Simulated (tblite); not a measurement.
# Run report: Si3N2H9OF, geometry relaxation

The run: geometry relaxation of Si3N2H9OF. Method and program: GFN2-xTB geometry optimisation, gas phase (tblite 0.8.0).

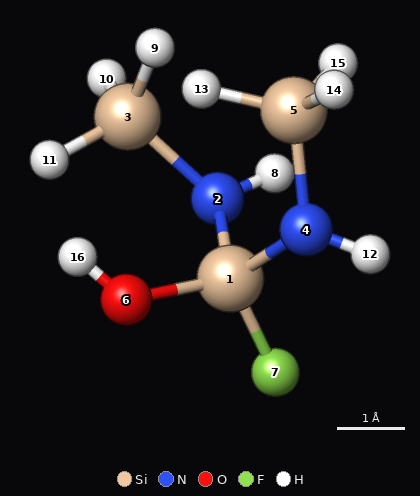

The structure as given in the input (ball-and-stick view, seen at a tilt; atoms are numbered from 1 in the order of the input). Bond lengths as drawn: F–Si 1.67 Å, H–N 1.03 Å, H–O 0.97 Å, H–Si 1.39 to 1.44 Å, N–Si 1.82 to 1.84 Å and O–Si 1.75 Å.

**Input**
```
{"job": {"kind": "relax", "xc": "GFN2-xTB", "basis": "xTB"}, "charge": 0, "multiplicity": 1}
Si    -0.531301    -1.289703     0.844614
N      1.235163    -0.938482     1.106447
Si     1.717152     0.823353     1.056561
N     -1.372876    -1.234657     2.475069
Si    -0.810885     0.056762     3.623212
O     -1.231790    -0.083480    -0.212227
F     -0.680464    -2.820399     0.196201
H      1.736016    -1.486946     1.815870
H      1.370594     1.453421     2.286087
H      3.116007     0.934413     0.850579
H      1.017260     1.484696    -0.012521
H     -1.595401    -2.150707     2.884504
H     -0.610932     1.258690     2.901871
H     -1.840206     0.258947     4.616293
H      0.355236    -0.368428     4.250138
H     -0.930574     0.833712    -0.273935
```

The first line tells a small driver script what to run in tblite; the rest is the geometry in Å.

Hardware: 1 CPU thread, shared host.

Command:
```bash
OMP_NUM_THREADS=1 python <driver script> task.json out
```

**Output**
```
step      E/eV     max force
  0    -668.89655    2.965
  1    -669.35674    1.814
  2    -669.74804    1.275
  3    -669.82788    0.780
  4    -669.90236    0.964
  5    -669.94978    0.950
  6    -670.00130    0.443
  7    -670.02365    0.421
  8    -670.05035    0.459
  9    -670.07238    0.484
 10    -670.09321    0.307
 11    -670.10976    0.387
 12    -670.13041    0.399
 13    -670.15788    0.506
 14    -670.18728    0.467
 15    -670.20869    0.356
 16    -670.22133    0.278
 17    -670.23030    0.250
 18    -670.24002    0.287
 19    -670.25034    0.304
 20    -670.25701    0.213
 21    -670.26064    0.154
 22    -670.26306    0.132
 23    -670.26525    0.176
 24    -670.26858    0.160
 25    -670.27261    0.159
 26    -670.27578    0.125
 27    -670.27770    0.096
 28    -670.27901    0.080
 29    -670.28016    0.083
 30    -670.28136    0.094
 31    -670.28244    0.084
 32    -670.28326    0.072
 33    -670.28381    0.054
 34    -670.28422    0.047
 35    -670.28456    0.042
 36    -670.28486    0.046
 37    -670.28514    0.039
 38    -670.28535    0.035
 39    -670.28550    0.029
 40    -670.28563    0.023
 41    -670.28578    0.031
 42    -670.28600    0.032
 43    -670.28625    0.034
 44    -670.28642    0.022
 45    -670.28651    0.019
 46    -670.28660    0.019
 47    -670.28673    0.023
 48    -670.28693    0.031
 49    -670.28712    0.026
 50    -670.28723    0.021
 51    -670.28729    0.021
 52    -670.28737    0.020
 53    -670.28749    0.025
 54    -670.28764    0.030
 55    -670.28775    0.030
 56    -670.28782    0.025
 57    -670.28788    0.020
 58    -670.28798    0.025
 59    -670.28811    0.029
 60    -670.28825    0.032
 61    -670.28840    0.034
 62    -670.28862    0.041
 63    -670.28908    0.070
 64    -670.28987    0.161
 65    -670.29112    0.117
 66    -670.28969    0.660
 67    -670.29436    0.106
 68    -670.29574    0.079
 69    -670.29612    0.484
 70    -670.29754    0.164
 71    -670.29853    0.131
 72    -670.28608    1.236
 73    -670.30102    0.146
 74    -670.30259    0.119
 75    -670.24486    1.954
 76    -670.30299    0.150
 77    -670.30122    0.341
 78    -670.30384    0.115
 79    -670.30459    0.136
 80    -670.28535    1.401
 81    -670.30651    0.187
 82    -670.30830    0.162
 83    -670.26438    1.446
 84    -670.30844    0.115
 85    -670.31023    0.207
 86    -670.31131    0.613
 87    -670.31433    0.153
 88    -670.31600    0.139
 89    -670.31756    0.653
 90    -670.32105    0.102
 91    -670.32272    0.056
 92    -670.31709    0.856
 93    -670.32422    0.062
 94    -670.32498    0.045
 95    -670.32453    0.475
 96    -670.32636    0.047
 97    -670.32686    0.048
 98    -670.32775    0.254
 99    -670.32855    0.072
100    -670.32937    0.053
101    -670.33043    0.085
102    -670.33097    0.045
103    -670.33133    0.067
104    -670.33179    0.077
105    -670.33209    0.045
106    -670.33220    0.023
107    -670.33226    0.033
108    -670.33237    0.062
109    -670.33250    0.071
110    -670.33264    0.050
111    -670.33273    0.016
112    -670.33279    0.022
113    -670.33284    0.031
114    -670.33291    0.033
115    -670.33299    0.026
116    -670.33306    0.018
117    -670.33312    0.015
118    -670.33315    0.016
119    -670.33317    0.010
120    -670.33319    0.010
121    -670.33321    0.012
122    -670.33324    0.014
123    -670.33326    0.012
124    -670.33328    0.011
125    -670.33331    0.017
126    -670.33335    0.026
127    -670.33340    0.026
128    -670.33344    0.017
129    -670.33347    0.013
130    -670.33349    0.013
131    -670.33352    0.013
132    -670.33355    0.011
133    -670.33357    0.010
134    -670.33359    0.010
135    -670.33360    0.011
136    -670.33361    0.008
137    -670.33362    0.007
```

**Trajectory as extended XYZ (Å, eV, eV/Å), 7 of the 29 frames kept, from step=0 to step=137**
```
16
Properties=species:S:1:pos:R:3:forces:R:3 step=0 energy=-668.89655
Si   -0.5313   -1.2897    0.8446   -0.1500   1.1670   0.3620
N     1.2352   -0.9385    1.1064   -1.0350   1.3860  -0.2720
Si    1.7172    0.8234    1.0566   -0.5410  -2.2750  -0.0870
N    -1.3729   -1.2347    2.4751    1.3590   0.5430  -0.8130
Si   -0.8109    0.0568    3.6232   -2.1800  -1.6050  -1.2090
O    -1.2318   -0.0835   -0.2122    1.0270  -1.8810   1.4670
F    -0.6805   -2.8204    0.1962    0.0610   1.7250   0.6170
H     1.7360   -1.4869    1.8159   -0.5690   0.3500  -0.6610
H     1.3706    1.4534    2.2861    0.0480   0.4880   0.6670
H     3.1160    0.9344    0.8506    0.9470  -0.1520  -0.1640
H     1.0173    1.4847   -0.0125   -0.2230   0.1670  -0.4400
H    -1.5954   -2.1507    2.8845    0.1610   0.7980  -0.3680
H    -0.6109    1.2587    2.9019   -0.1400   0.7680  -0.4730
H    -1.8402    0.2589    4.6163   -0.3720  -0.0940   0.2080
H     0.3552   -0.3684    4.2501    1.6150  -0.5190   0.8550
H    -0.9306    0.8337   -0.2739   -0.0110  -0.8650   0.3090
16
Properties=species:S:1:pos:R:3:forces:R:3 step=25 energy=-670.27261
Si   -0.4853   -1.1747    0.9488   -0.0040  -0.0240   0.0050
N     1.1799   -0.7341    1.0161   -0.0010  -0.1230  -0.0060
Si    1.8840    0.8391    0.9791    0.1570   0.0230  -0.0060
N    -1.2192   -1.1670    2.5080   -0.0250  -0.0360   0.0000
Si   -0.9810    0.0087    3.7519   -0.0780   0.0290   0.0390
O    -1.2884   -0.3011   -0.1435    0.0030   0.0160   0.0000
F    -0.5953   -2.6863    0.4162    0.0110   0.0350   0.0200
H     1.7707   -1.4561    1.3990   -0.0350   0.0720  -0.0420
H     1.7307    1.6050    2.2185   -0.0440  -0.0110   0.1060
H     3.3056    0.6114    0.7188   -0.0050   0.0060  -0.0360
H     1.2265    1.5973   -0.0865   -0.0300  -0.0070  -0.0870
H    -1.7568   -1.9895    2.7347    0.0670   0.1240  -0.0030
H    -0.9578    1.3353    3.1146   -0.0530  -0.0940   0.0760
H    -2.1089   -0.1697    4.6747    0.0710   0.0230  -0.0580
H     0.2975   -0.1978    4.4514   -0.0290  -0.0060  -0.0060
H    -1.0593    0.6107   -0.2932   -0.0030  -0.0270  -0.0030
16
Properties=species:S:1:pos:R:3:forces:R:3 step=45 energy=-670.28651
Si   -0.4671   -1.1554    0.9550   -0.0070  -0.0060   0.0080
N     1.2034   -0.7342    0.9694   -0.0080   0.0010  -0.0080
Si    1.9269    0.8340    0.9483   -0.0090  -0.0060   0.0120
N    -1.1974   -1.1304    2.5155   -0.0120   0.0060   0.0050
Si   -1.0266    0.0153    3.7961    0.0120   0.0030   0.0000
O    -1.2961   -0.3114   -0.1421    0.0140   0.0010   0.0020
F    -0.5776   -2.6812    0.4656   -0.0040  -0.0010  -0.0140
H     1.7962   -1.4676    1.3214    0.0010   0.0030  -0.0100
H     1.7558    1.5497    2.2191   -0.0140   0.0110   0.0080
H     3.3448    0.6081    0.6728    0.0060  -0.0020  -0.0150
H     1.2716    1.5979   -0.1211    0.0070  -0.0100   0.0090
H    -1.7531   -1.9434    2.7199   -0.0010  -0.0090   0.0080
H    -1.0790    1.3636    3.2235   -0.0050   0.0040   0.0030
H    -2.1451   -0.2368    4.7064    0.0060  -0.0080  -0.0090
H     0.2558   -0.1699    4.4900    0.0020   0.0130   0.0080
H    -1.0693    0.5929   -0.3310    0.0120  -0.0010  -0.0070
16
Properties=species:S:1:pos:R:3:forces:R:3 step=70 energy=-670.29754
Si   -0.4846   -1.1424    0.9737   -0.0320   0.0190  -0.0180
N     1.1922   -0.7505    0.9173   -0.0190  -0.0030   0.0150
Si    1.9114    0.8171    0.9636    0.0220   0.0140   0.0210
N    -1.1802   -1.1451    2.5481    0.0170   0.0120  -0.0270
Si   -1.0466    0.0341    3.8057    0.0140   0.0100  -0.0100
O    -1.3145   -0.2039   -0.0457    0.0710   0.1010   0.0140
F    -0.6036   -2.6624    0.4556   -0.0360   0.0170  -0.0020
H     1.7923   -1.5080    1.1937    0.0330  -0.0250   0.0130
H     1.7072    1.4971    2.2474    0.0130   0.0080   0.0120
H     3.3310    0.5917    0.6930   -0.0090   0.0170  -0.0010
H     1.2727    1.6123   -0.0939    0.0100   0.0030  -0.0130
H    -1.7097   -1.9714    2.7670    0.0120  -0.0150   0.0000
H    -1.2101    1.3680    3.2246   -0.0100   0.0080  -0.0020
H    -2.1053   -0.2897    4.7621   -0.0210  -0.0130  -0.0050
H     0.2650   -0.0470    4.4653    0.0130  -0.0110  -0.0160
H    -0.8740    0.5312   -0.4687   -0.0770  -0.1430   0.0230
16
Properties=species:S:1:pos:R:3:forces:R:3 step=95 energy=-670.32453
Si   -0.4699   -1.0956    1.0179   -0.0200   0.0070  -0.0260
N     1.2137   -0.7409    0.9219    0.0200  -0.0330  -0.0160
Si    1.9633    0.8184    0.9753    0.0070   0.0010   0.0080
N    -1.1600   -1.1701    2.5847    0.0250   0.0060   0.0060
Si   -1.0918    0.0420    3.8152    0.0070   0.0030   0.0160
O    -1.3181   -0.0214    0.1639    0.1550   0.1300  -0.4290
F    -0.6558   -2.5764    0.3971    0.0370   0.0220  -0.0200
H     1.8226   -1.5192    1.1165   -0.0600   0.0230   0.0090
H     1.7812    1.4755    2.2727   -0.0030   0.0090   0.0140
H     3.3798    0.5731    0.6960   -0.0040  -0.0300   0.0150
H     1.3778    1.6484   -0.0828   -0.0290  -0.0190   0.0020
H    -1.6843   -2.0042    2.7842    0.0170   0.0100  -0.0150
H    -1.3697    1.3608    3.2441    0.0020  -0.0160   0.0090
H    -2.1077   -0.3584    4.7921    0.0250   0.0030   0.0080
H     0.2547    0.0313    4.4058   -0.0170   0.0260   0.0350
H    -0.9928    0.2677   -0.6957   -0.1640  -0.1420   0.3850
16
Properties=species:S:1:pos:R:3:forces:R:3 step=115 energy=-670.33299
Si   -0.4717   -1.0722    0.9977   -0.0070  -0.0010   0.0100
N     1.2153   -0.7374    0.9085   -0.0190   0.0030  -0.0050
Si    1.9771    0.8144    0.9819   -0.0060  -0.0100   0.0070
N    -1.1337   -1.1514    2.5780    0.0000   0.0050   0.0010
Si   -1.0869    0.0445    3.8281   -0.0030  -0.0020  -0.0060
O    -1.3279   -0.0068    0.1406    0.0090  -0.0180   0.0170
F    -0.6512   -2.5496    0.3650    0.0010   0.0120   0.0080
H     1.8011   -1.5203    1.1466   -0.0010   0.0070  -0.0020
H     1.8016    1.4727    2.2808   -0.0040   0.0020   0.0100
H     3.3911    0.5460    0.7144    0.0070  -0.0040  -0.0010
H     1.3823    1.6391   -0.0730    0.0010   0.0050  -0.0030
H    -1.6511   -1.9912    2.7728    0.0080   0.0060  -0.0020
H    -1.3908    1.3620    3.2687    0.0060  -0.0110   0.0080
H    -2.0938   -0.3894    4.8008    0.0120   0.0030  -0.0080
H     0.2467    0.0636    4.4482   -0.0070   0.0010  -0.0120
H    -1.0650    0.2072   -0.7503    0.0040   0.0030  -0.0210
16
Properties=species:S:1:pos:R:3:forces:R:3 step=137 energy=-670.33362
Si   -0.4805   -1.0714    0.9905   -0.0040   0.0020  -0.0010
N     1.2057   -0.7340    0.9028    0.0010  -0.0010  -0.0010
Si    1.9712    0.8144    0.9969    0.0020   0.0030   0.0010
N    -1.1489   -1.1386    2.5682    0.0000   0.0000   0.0040
Si   -1.0797    0.0499    3.8229    0.0020   0.0040   0.0040
O    -1.3336   -0.0166    0.1189   -0.0040   0.0000   0.0000
F    -0.6529   -2.5560    0.3742    0.0000  -0.0010  -0.0020
H     1.7909   -1.5182    1.1375    0.0030  -0.0060  -0.0010
H     1.7882    1.4643    2.2991   -0.0020  -0.0010   0.0060
H     3.3861    0.5391    0.7390    0.0040   0.0020   0.0000
H     1.3900    1.6512   -0.0560   -0.0020   0.0020  -0.0030
H    -1.6315   -1.9943    2.7809   -0.0030   0.0010  -0.0030
H    -1.3917    1.3679    3.2717    0.0010  -0.0020  -0.0020
H    -2.0688   -0.3898    4.8101    0.0010   0.0000  -0.0010
H     0.2626    0.0695    4.4234    0.0000   0.0010  -0.0020
H    -1.0640    0.1938   -0.7714    0.0010  -0.0030   0.0020
```

**Key numbers**

| quantity | value |
| --- | --- |
| outcome | converged |
| total energy | −670.3336 eV |
| wall time | 5.2 s |
| peak memory | 0.18 GiB |

Hardware: one thread of Arm Neoverse V1. The machine was shared with other jobs.
